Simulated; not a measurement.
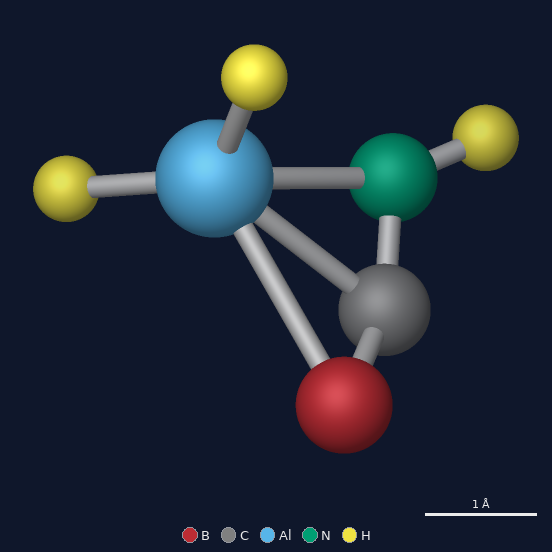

Every bond is drawn as one stick, whatever its order.

The geometry was computed by an optimisation with PBE0-D4/def2-TZVP. No frequency run is at hand to confirm it as a minimum.

**Give the formula.**

CH3AlBN, 7 atoms: 1 carbon, 3 hydrogen, 1 aluminium, 1 boron and 1 nitrogen.

**How many bonds of each kind are drawn?**

2 Al–H, 1 C–B, 1 C–Al, 1 N–H, 1 Al–N, 1 Al–B, 1 C–N. Sticks follow a distance rule.

**How many atoms are distinct by symmetry?**

7: 1 B, 1 C, 1 Al, 1 N, 1 H, 1 H, 1 H.

A run of the PBE0-D4/def2-TZVP calculation behind this (7 atoms in its input) needed 45 s of wall time on 2 threads of Intel Xeon Platinum 8259CL. The host was shared with other jobs. The program was a development build.
